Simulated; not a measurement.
# HF/3-21G run of C3H4F2 (SMILES C/C(F)=C\F)

What is the electronic atomisation energy of C3H4F2 at HF/3-21G? 

Program for the calculation: unnamed code.

51 further runs of the same task are left out: 51 set aside as unsound or not needed.

## (1) Starting point

C3H4F2: 9 atoms, total charge 0, spin state singlet. As SMILES, `C/C(F)=C\F`. Geometry: relaxed at PBE0-D4/def2-TZVP.

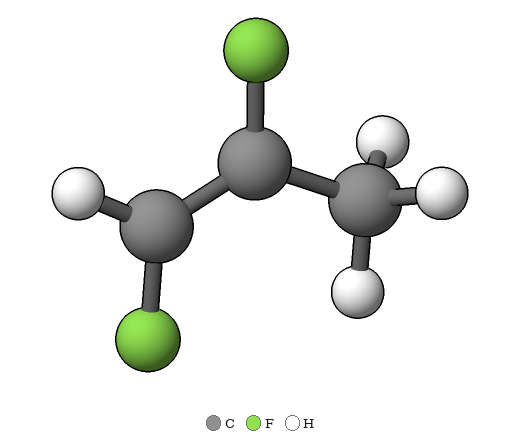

The structure, seen from a chosen angle (carbon grey, fluorine green, hydrogen white).

## (2) The energy at HF/3-21G

Contents of run.yaml:

```yaml
crystal:
  periodic: [false, false, false]
  atoms:
    - symbol: C
      position_ang: [-0.083600, -0.905600, -0.707100]
    - symbol: C
      position_ang: [0.463600, 0.193800, 0.110900]
    - symbol: F
      position_ang: [1.803900, 0.306600, 0.067200]
    - symbol: C
      position_ang: [-0.190800, 1.061800, 0.864700]
    - symbol: F
      position_ang: [-1.525900, 1.018200, 0.962800]
    - symbol: H
      position_ang: [-1.168900, -0.934100, -0.623300]
    - symbol: H
      position_ang: [0.324300, -1.864700, -0.376800]
    - symbol: H
      position_ang: [0.189000, -0.770100, -1.757300]
    - symbol: H
      position_ang: [0.276900, 1.847900, 1.441900]
basis:
  gaussian:
    orbitals: 3-21G.json
hamiltonian:
  xc: hf
accuracy: high
output:
  orbitals: {seedname: orbitals}
```

The basis set 3-21G is read from a file made from the Basis Set Exchange's data (not shown).

Started as:

```
$ dft run run.yaml --threads 1 --pin off --max-ram 3480MiB --events-out events.jsonl --progress --plain --runs-dir runs
```

What it wrote:

```text
Warning: RAYON_NUM_THREADS=1 ignored (pool sized by the plan → 1); use --threads N
Functional definition: HF
  name "HF"
  exchange = exact_x
  correlation = 0
1206 factors; integrals over basis functions are off by at most 3.3e-9 eV
mean field evaluation 1: about -8516.7056 eV, gradient 2.6e1 eV
mean field evaluation 2: about -8517.1438 eV, gradient 2.6e1 eV
mean field evaluation 4: about -8518.7630 eV, gradient 3.0e0 eV
mean field evaluation 8: about -8518.7889 eV, gradient 1.6e-1 eV
mean field evaluation 16: about -8518.7890 eV, gradient 3.3e-8 eV
mean field -8518.78904880 eV, -313.0597233010 hartree, gradient 3.3e-8 eV, S^2 0.000000; 0 other end points of the search recorded, 0 dependent functions left out
reference -8518.78904880 eV, -313.0597233010 hartree; 20, 20 occupied and 33, 33 virtual orbitals, 1206 factors
Total energy: -8518.78904880 eV, -313.0597233010 hartree
```

Run time: 0.6 s. Hardware: 1 thread of Arm Neoverse V2, shared host; peak memory 0.11 GiB.

## (3) The C atom at the same level

Contents of run.yaml:

```yaml
crystal:
  periodic: [false, false, false]
  atoms:
    - {symbol: C, position_ang: [0.000000, 0.000000, 0.000000]}
basis:
  gaussian:
    orbitals: 3-21G.json
total_charge: 0
magnetization:
  spin_polarized: true
  initial_magnetization: 2
hamiltonian:
  xc: hf
accuracy: high
```

The basis set 3-21G is read from a file made from the Basis Set Exchange's data (not shown).

Started as:

```
$ dft run run.yaml --threads 1 --pin off --max-ram 3480MiB --events-out events.jsonl --progress --plain --runs-dir runs
```

What it wrote:

```text
Warning: RAYON_NUM_THREADS=1 ignored (pool sized by the plan → 1); use --threads N
Functional definition: HF
  name "HF"
  exchange = exact_x
  correlation = 0
42 factors; integrals over basis functions are off by at most 9.6e-9 eV
mean field evaluation 1: about -1019.7341 eV, gradient 4.9e0 eV
mean field evaluation 2: about -1019.7347 eV, gradient 4.9e0 eV
mean field evaluation 4: about -1019.9117 eV, gradient 1.9e-1 eV
mean field evaluation 8: about -1019.9119 eV, gradient 6.4e-5 eV
mean field evaluation 16: about -1019.9118 eV, gradient 6.1e-2 eV
mean field evaluation 32: about -1019.9119 eV, gradient 2.8e-8 eV
mean field -1019.91186813 eV, -37.4810698326 hartree, gradient 2.8e-8 eV, S^2 2.000971; 2 other end points of the search recorded, 0 dependent functions left out
reference -1019.91186813 eV, -37.4810698326 hartree; 4, 2 occupied and 5, 7 virtual orbitals, 42 factors
Total energy: -1019.91186813 eV, -37.4810698326 hartree
```

Run time: 0.04 s. Hardware: 1 thread of Arm Neoverse V2, shared host.

## (4) The F atom

Contents of job.yaml:

```yaml
crystal:
  periodic: [false, false, false]
  atoms:
    - {symbol: F, position_ang: [0.000000, 0.000000, 0.000000]}
basis:
  gaussian:
    orbitals: 3-21G.json
magnetization:
  spin_polarized: true
  initial_magnetization: 1
hamiltonian:
  xc: hf
accuracy: high
```

The basis set 3-21G is read from a file made from the Basis Set Exchange's data (not shown).

Run the same way, it converges to -98.84501 Eh (log not shown).

## (5) The H atom at the same level

Contents of molecule.yaml:

```yaml
crystal:
  periodic: [false, false, false]
  atoms:
    - {symbol: H, position_ang: [0.000000, 0.000000, 0.000000]}
basis:
  gaussian:
    orbitals: 3-21G.json
magnetization:
  spin_polarized: true
  initial_magnetization: 1
hamiltonian:
  xc: hf
accuracy: high
```

The basis set 3-21G is read from a file made from the Basis Set Exchange's data (not shown).

Run the same way, it converges to -0.49620 Eh (log not shown).

## (6) What came out

Level: HF/3-21G.

| quantity | value |
| --- | --- |
| molecule: total energy | -313.05972 Eh |
| molecule: HOMO energy | -9.95 eV |
| molecule: LUMO energy | 4.98 eV |
| molecule: HOMO–LUMO gap | 14.93 eV |
| C atom: total energy | -37.48107 Eh |
| C atom: ⟨S²⟩ | 2.001 |
| F atom: total energy | -98.84501 Eh |
| F atom: ⟨S²⟩ | 0.750 |
| H atom: total energy | -0.49620 Eh |
| H atom: ⟨S²⟩ | 0.750 |
| electronic atomisation energy | 25.625 eV |

What this shows: Taking the molecule apart into free atoms costs 25.62 eV (591 kcal/mol), before zero-point energy and without spin-orbit coupling. Hartree–Fock lacks the correlation of the bonding pairs, which as a rule makes this value much too low; in minimal bases other errors can mask that. The basis has no polarisation functions, which makes bonds too weak.
